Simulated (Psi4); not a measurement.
**Run report: Si2NH7O, single-point calculation**

- system: Si2NH7O
- method: HF/def2-TZVP, RHF (Psi4 1.11)

The geometry comes from this level: PBE0-D4/def2-TZVP.

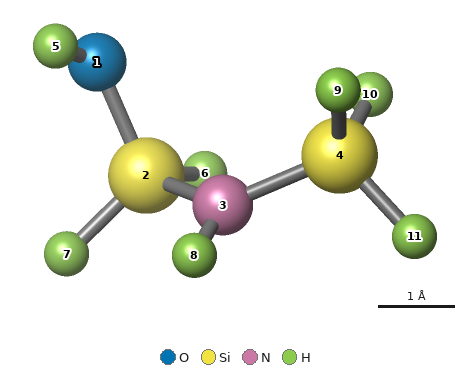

The structure (ball-and-stick view, seen at a tilt; atoms are numbered from 1 in the order of the input). Bond lengths as drawn: H–N 1.01 Å, H–O 0.96 Å, H–Si 1.48 to 1.49 Å, N–Si 1.72 to 1.73 Å and O–Si 1.65 Å.

Input file (calc.in):
```
memory 1600 mb

molecule {
  0 1
  O     -0.630600     1.585500    -1.507900
  Si    -0.164500     1.375000     0.056000
  N      0.618600    -0.124300     0.368100
  Si    -0.088300    -1.701900     0.365900
  H      0.048400     1.563500    -2.183600
  H     -1.438400     1.461200     0.801200
  H      0.805000     2.425200     0.469200
  H      1.612400    -0.070400     0.538300
  H      0.373000    -2.532700    -0.780600
  H     -1.557300    -1.513600     0.268200
  H      0.246900    -2.440500     1.613300
  units angstrom
  symmetry c1
}

set {
  basis                   def2-TZVP
  scf_type                df
  diis                    false
  scf_initial_accelerator none
  maxiter                 80
}

e_tot, wfn = energy("hf", return_wfn=True)
print_variables()
```

Run on 1 thread of Intel Xeon (Granite Rapids), 16 GiB of memory available, shared host.

Launch command:
```bash
psi4 -i calc.in -o calc.out -n 1
```

The program's output:
```
Psi4 1.11 release

   => Loading Basis Set <=

    Name: DEF2-TZVP
    Role: ORBITAL
    Keyword: BASIS

         ---------------------------------------------------------
                                   SCF
                              RHF Reference
                        1 Threads,   1525 MiB Core
         ---------------------------------------------------------

  ==> Geometry <==

    Molecular point group: c1
    Full point group: C1

    Geometry (in Angstrom), charge = 0, multiplicity = 1:

       Center              X                  Y                   Z               Mass
    ------------   -----------------  -----------------  -----------------  -----------------
         O           -0.540219824551     1.441878680026    -1.438775305990    15.994914619570
         SI          -0.074119824551     1.231378680026     0.125124694010    27.976926534650
         N            0.708980175449    -0.267921319974     0.437224694010    14.003074004430
         SI           0.002080175449    -1.845521319974     0.435024694010    27.976926534650
         H            0.138780175449     1.419878680026    -2.114475305990     1.007825032230
         H           -1.348019824551     1.317578680026     0.870324694010     1.007825032230
         H            0.895380175449     2.281578680026     0.538324694010     1.007825032230
         H            1.702780175449    -0.214021319974     0.607424694010     1.007825032230
         H            0.463380175449    -2.676321319974    -0.711475305990     1.007825032230
         H           -1.466919824551    -1.657221319974     0.337324694010     1.007825032230
         H            0.337280175449    -2.584121319974     1.682424694010     1.007825032230

  Running in c1 symmetry.

  Rotational constants: A =      0.34319  B =      0.07265  C =      0.06583 [cm^-1]
  Rotational constants: A =  10288.46097  B =   2177.88811  C =   1973.44223 [MHz]
  Nuclear repulsion =  228.989309882132147

  Charge       = 0
  Multiplicity = 1
  Electrons    = 50
  Nalpha       = 25
  Nbeta        = 25

  ==> Algorithm <==

  SCF Algorithm Type is DF.
  DIIS disabled.
  MOM disabled.
  Fractional occupation disabled.
  Guess Type is SAD.
  Energy threshold   = 1.00e-06
  Density threshold  = 1.00e-06
  Integral threshold = 1.00e-12

  ==> Primary Basis <==

  Basis Set: DEF2-TZVP
    Blend: DEF2-TZVP
    Number of shells: 76
    Number of basis functions: 178
    Number of Cartesian functions: 198
    Spherical Harmonics?: true
    Max angular momentum: 3

   => Loading Basis Set <=

    Name: (DEF2-TZVP AUX)
    Role: JKFIT
    Keyword: DF_BASIS_SCF

  ==> Integral Setup <==

  DFHelper Memory: AOs need 0.129 GiB; user supplied 1.118 GiB.
  SCF_SUBTYPE=INCORE selected. In-core MEM_DF algorithm will be used.
  Using in-core AOs.

  ==> MemDFJK: Density-Fitted J/K Matrices <==

    J tasked:                   Yes
    K tasked:                   Yes
    wK tasked:                   No
    Memory [MiB]:              1144
    Algorithm:                 Core
    Schwarz Cutoff:           1E-12
    Mask sparsity (%):       4.5828
    Fitting Condition:        1E-10

   => Auxiliary Basis Set <=

  Basis Set: (DEF2-TZVP AUX)
    Blend: DEF2-UNIVERSAL-JKFIT
    Number of shells: 168
    Number of basis functions: 536
    Number of Cartesian functions: 636
    Spherical Harmonics?: true
    Max angular momentum: 4

  Minimum eigenvalue in the overlap matrix is 1.4546081455E-03.
  Reciprocal condition number of the overlap matrix is 2.2001866523E-04.
    Using symmetric orthogonalization.

  ==> Pre-Iterations <==

  SCF Guess: Superposition of Atomic Densities via on-the-fly atomic UHF (no occupation information).

   -------------------------
    Irrep   Nso     Nmo
   -------------------------
     A        178     178
   -------------------------
    Total     178     178
   -------------------------

  ==> Iterations <==

                           Total Energy        Delta E     RMS |[F,P]|

   @DF-RHF iter SAD:  -710.53016472550394   -7.10530e+02   0.00000e+00
   @DF-RHF iter   1:  -711.25296831538162   -7.22804e-01   3.64570e-03
   @DF-RHF iter   2:  -711.38117339117935   -1.28205e-01   2.19662e-03
   @DF-RHF iter   3:  -711.41690708133217   -3.57337e-02   1.46008e-03
   @DF-RHF iter   4:  -711.43031966826277   -1.34126e-02   9.30067e-04
   @DF-RHF iter   5:  -711.43584889936812   -5.52923e-03   6.13519e-04
   @DF-RHF iter   6:  -711.43813264119058   -2.28374e-03   3.96070e-04
   @DF-RHF iter   7:  -711.43909390743784   -9.61266e-04   2.60061e-04
   @DF-RHF iter   8:  -711.43949720806734   -4.03301e-04   1.69444e-04
   @DF-RHF iter   9:  -711.43966821066374   -1.71003e-04   1.11428e-04
   @DF-RHF iter  10:  -711.43974078368501   -7.25730e-05   7.31590e-05
   @DF-RHF iter  11:  -711.43977184467849   -3.10610e-05   4.83222e-05
   @DF-RHF iter  12:  -711.43978518953656   -1.33449e-05   3.19544e-05
   @DF-RHF iter  13:  -711.43979096823557   -5.77870e-06   2.12286e-05
   @DF-RHF iter  14:  -711.43979348469327   -2.51646e-06   1.41370e-05
   @DF-RHF iter  15:  -711.43979458909951   -1.10441e-06   9.45194e-06
   @DF-RHF iter  16:  -711.43979507702591   -4.87926e-07   6.33782e-06
   @DF-RHF iter  17:  -711.43979529426008   -2.17234e-07   4.26481e-06
   @DF-RHF iter  18:  -711.43979539165582   -9.73957e-08   2.87833e-06
   @DF-RHF iter  19:  -711.43979543564683   -4.39910e-08   1.94872e-06
   @DF-RHF iter  20:  -711.43979545565344   -2.00066e-08   1.32298e-06
   @DF-RHF iter  21:  -711.43979546481432   -9.16089e-09   9.00626e-07
  Energy and wave function converged.

  ==> Post-Iterations <==

    Orbital Energies [Eh]
    ---------------------

    Doubly Occupied:

       1A    -68.793661     2A    -68.780895     3A    -20.554492
       4A    -15.536969     5A     -6.137784     6A     -6.128591
       7A     -4.245085     8A     -4.245023     9A     -4.244768
      10A     -4.235474    11A     -4.235176    12A     -4.234892
      13A     -1.340597    14A     -1.136804    15A     -0.757037
      16A     -0.726881    17A     -0.659425    18A     -0.605268
      19A     -0.562454    20A     -0.543019    21A     -0.504755
      22A     -0.497485    23A     -0.477911    24A     -0.457848
      25A     -0.408403

    Virtual:

      26A      0.109602    27A      0.131813    28A      0.155335
      29A      0.160947    30A      0.177841    31A      0.183178
      32A      0.190658    33A      0.195513    34A      0.228536
      35A      0.246120    36A      0.280632    37A      0.287271
      38A      0.300164    39A      0.353546    40A      0.357207
      41A      0.364838    42A      0.369510    43A      0.385960
      44A      0.416805    45A      0.430647    46A      0.447520
      47A      0.456956    48A      0.478299    49A      0.500491
      50A      0.529506    51A      0.558185    52A      0.586348
      53A      0.601849    54A      0.616556    55A      0.653808
      56A      0.668322    57A      0.678437    58A      0.711658
      59A      0.726102    60A      0.742710    61A      0.766229
      62A      0.782695    63A      0.800936    64A      0.827707
      65A      0.847789    66A      0.867045    67A      0.913857
      68A      0.967351    69A      1.103028    70A      1.113968
      71A      1.138860    72A      1.165845    73A      1.170151
      74A      1.200365    75A      1.216946    76A      1.233433
      77A      1.251313    78A      1.263586    79A      1.276656
      80A      1.298108    81A      1.302038    82A      1.311714
      83A      1.322858    84A      1.339755    85A      1.386361
      86A      1.399775    87A      1.429824    88A      1.474668
      89A      1.506418    90A      1.511487    91A      1.570717
      92A      1.589691    93A      1.610827    94A      1.640070
      95A      1.683724    96A      1.703169    97A      1.726679
      98A      1.781051    99A      1.823223   100A      1.863423
     101A      1.891209   102A      1.897209   103A      1.975193
     104A      1.985317   105A      1.999208   106A      2.089802
     107A      2.121459   108A      2.132884   109A      2.154609
     110A      2.189832   111A      2.194245   112A      2.230713
     113A      2.269464   114A      2.278050   115A      2.303887
     116A      2.331222   117A      2.347105   118A      2.387639
     119A      2.446714   120A      2.505764   121A      2.547828
     122A      2.575225   123A      2.601102   124A      2.616006
     125A      2.635383   126A      2.681774   127A      2.736741
     128A      2.753795   129A      2.773691   130A      2.804843
     131A      2.887431   132A      2.974033   133A      3.026752
     134A      3.107897   135A      3.118235   136A      3.158478
     137A      3.182260   138A      3.212538   139A      3.240416
     140A      3.329873   141A      3.402567   142A      3.624260
     143A      3.839636   144A      4.234539   145A      4.452710
     146A      4.570652   147A      4.622061   148A      4.653405
     149A      4.687258   150A      4.804317   151A      5.202461
     152A      5.312513   153A      5.341577   154A      5.569345
     155A      5.601648   156A      5.613046   157A      5.622802
     158A      5.668456   159A      5.712679   160A      5.892294
     161A      5.922867   162A      5.936434   163A      6.708412
     164A      6.756002   165A      6.807373   166A      6.851520
     167A      6.912766   168A      6.986006   169A      7.051113
     170A      7.120719   171A      7.188940   172A      7.246987
     173A      7.521579   174A      7.545917   175A     11.686452
     176A     12.092244   177A     33.243531   178A     45.072625

    Final Occupation by Irrep:
              A
    DOCC [    25 ]
    NA   [    25 ]
    NB   [    25 ]

  @DF-RHF Final Energy:  -711.43979546481432

   => Energetics <=

    Nuclear Repulsion Energy =            228.9893098821321473
    One-Electron Energy =               -1440.7568203296705178
    Two-Electron Energy =                 500.3277149827240464
    Total Energy =                       -711.4397954648143241

Computation Completed

Properties will be evaluated at   0.000000,   0.000000,   0.000000 [a0]

Properties computed using the SCF density matrix

 Multipole Moments:

 ------------------------------------------------------------------------------------
     Multipole            Electronic (a.u.)      Nuclear  (a.u.)        Total (a.u.)
 ------------------------------------------------------------------------------------

 L = 1.  Multiply by 2.5417464519 to convert [e a0] to [Debye]
 Dipole X            :          0.2377114            0.6712473            0.9089587
 Dipole Y            :          1.9115619           -1.9862269           -0.0746649
 Dipole Z            :         -1.2377511            1.1382476           -0.0995034
 Magnitude           :                                                    0.9174321

 ------------------------------------------------------------------------------------

	total time  =          2 seconds =       0.03 minutes

  Variable Map:
  ----------------------------------------------------------------------------
  "CURRENT ENERGY"           =>    -711.439795464814
  "CURRENT REFERENCE ENERGY" =>    -711.439795464814
  "DD SOLVATION ENERGY"      =>       0.000000000000
  "HF KINETIC ENERGY"        =>     711.267289844983
  "HF POTENTIAL ENERGY"      =>   -1422.707085309797
  "HF TOTAL ENERGY"          =>    -711.439795464814
  "HF VIRIAL RATIO"          =>       2.000242532761
  "NUCLEAR REPULSION ENERGY" =>     228.989309882132
  "ONE-ELECTRON ENERGY"      =>   -1440.756820329671
  "PCM POLARIZATION ENERGY"  =>       0.000000000000
  "PE ENERGY"                =>       0.000000000000
  "SCF ITERATION ENERGY"     =>    -711.439795464814
  "SCF ITERATIONS"           =>      21.000000000000
  "SCF TOTAL ENERGY"         =>    -711.439795464814
  "TWO-ELECTRON ENERGY"      =>     500.327714982724

  Array Variable Map:
  ----------------------------------------------------------------------------
  "CURRENT DIPOLE"           =>       0.908958670773 ... -0.099503432996 1 by 3
  "SCF DIPOLE"               =>       0.908958670773 ... -0.099503432996 1 by 3
  "SCF TOTAL ENERGIES"       =>    -710.530164725504 ... -711.439795464814 1 by 22

    Psi4 run time: 0:00:02.27
```

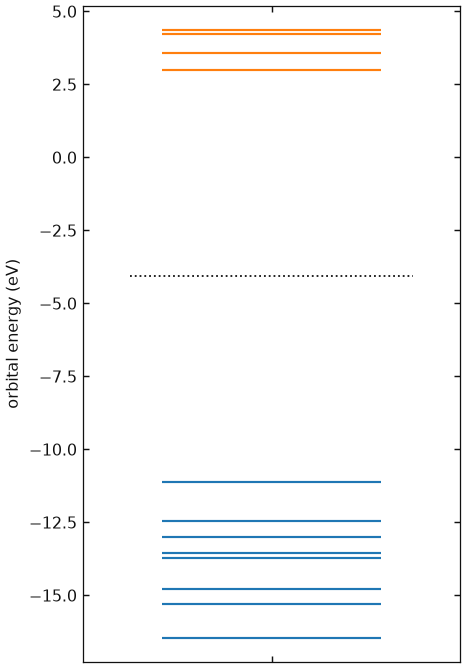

Orbital energies near the frontier; the dotted line parts filled from empty levels, and levels within 0.02 eV of each other stand side by side. Highest filled −11.11 eV, lowest empty 2.98 eV, 14.09 eV apart.

Summary:

- outcome: converged
- total energy: −711.439795 hartree
- basis functions: 178
- HOMO: −11.11 eV
- LUMO: 2.98 eV
- dipole moment: 2.33 D
- wall time: 3 s
- peak memory: 0.35 GiB
